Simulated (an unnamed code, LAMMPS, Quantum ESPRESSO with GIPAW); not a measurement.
# From 11B NMR to local structure in B14K4O23

The model is a borate glass of 41 atoms, B14K4O23, relaxed by DFT. Its 11B parameters were calculated by GIPAW (PBE, shifts against BF3·OEt2), field gradients by PAW.

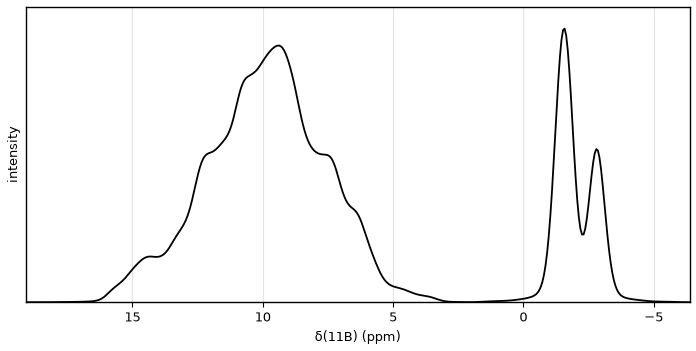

Simulated spectrum: 11B fast MAS, 16.4 T (224.1 MHz), central transition to second order, lines broadened by 0.6 ppm; rigid lattice, with dipolar and J couplings and satellite transitions left out. Well-separated maxima, weaker and overlapping ones left out (ppm: height): 9.4: 0.94, -1.6: 1.00, -2.8: 0.56.

```csv
line,δ_iso (ppm),span on the shift scale (ppm),|C_Q| (MHz),η_Q
1,16.6,31.4,2.66,0.29
2,15.7,30.5,2.64,0.36
3,13.9,28.7,2.39,0.33
4,13.5,18.4,2.37,0.08
5,13.1,80.1,2.09,1.00
6,13.0,26.3,2.44,0.40
7,12.1,39.3,2.18,0.42
8,12.0,5.5,2.47,0.02
9,11.0,38.8,2.30,0.29
10,10.7,7.1,2.43,0.18
11,10.3,23.3,2.36,0.23
12,-1.1,13.7,0.72,0.94
13,-1.4,17.4,0.75,0.36
14,-2.5,16.2,0.71,0.90
```

**Question.** What surrounds the B atoms behind each line?

In the model: B[3]: lines 1, 2, 3, 4, 5, 6, 7, 8, 9, 10, 11; B[4]: lines 12, 13, 14. The classes stand apart in shift or in quadrupolar coupling.

```csv
atom,surroundings,further,mean bond (Å),bridge angle (°),δ_iso (ppm)
B12,B[3],next 3 B,1.377,125,16.6
B2,B[3],next 3 B,1.381,131,15.7
B4,B[3],next 3 B,1.381,134,13.9
B13,B[3],next 3 B,1.371,129,13.5
B10,B[3],next 2 B,1.385,142,13.1
B11,B[3],next 3 B,1.378,135,13.0
B7,B[3],next 3 B,1.379,133,12.1
B14,B[3],next 3 B,1.380,137,12.0
B8,B[3],next 3 B,1.382,134,11.0
B9,B[3],next 3 B,1.370,140,10.7
B1,B[3],next 3 B,1.380,146,10.3
B3,B[4],next 4 B,1.491,135,-1.1
B6,B[4],next 4 B,1.489,133,-1.4
B5,B[4],next 4 B,1.492,144,-2.5
```

Higher coordination shields B: the mean shift drops by 15 ppm for each further neighbour. Planar BO3 has the far larger coupling (P_Q 2.5 against 0.8 MHz), which broadens its line and pulls it towards the narrow BO4 line, the more so the weaker the magnet. A cell this small, quenched at 100 K/ps, samples local units but gives no reliable shares of them. Strain and the lack of motion tend to raise the couplings of tetrahedral and modifier sites above measured ones. The response used a single k-point, (¼, ¼, ¼). In tests on three oxide cells of about 25 atoms that left errors of 1 to 3.5 ppm on Si and Al, under 1 ppm on B, Li and H and 5 to 12 ppm on O (r.m.s., against a shifted 2×2×2 mesh); other nuclei were not tested. Spans missed by up to 10 ppm on Si and Al and by tens of ppm on O, so none are given for anions. The reference line of 11B has a scatter of 0.19 ppm.

Wall times in the study that this comes from, which may hold more runs than are used here (PBE, K4B14O23, 41 atoms), on shared hosts:

| program | run | k-mesh | cutoff | hardware | wall time |
| --- | --- | --- | --- | --- | --- |
| unnamed code | SCF and fields at the nuclei | 2×2×2 | 420 eV | 4 threads of Arm Neoverse V1 | 23 s |

Each time is that of one step. Some steps read the files of earlier runs, which need not all be listed here.

[Logs are printed without paths, hosts, clocks, repeated set-up lines and the standing remarks that a program may print on its own settings, such as how far it seeks lower states.]

[Hosts, paths, dates, database ids (printed as entryN), source tags and the programs' standing remarks are cut or masked in the printed files.]

[Where a shifted k mesh is named, it is that of the shielding runs; field gradients and relaxations by the unnamed code can have run on the unshifted mesh.]

[This study's Quantum ESPRESSO runs used a patched development version (8.0dev).]
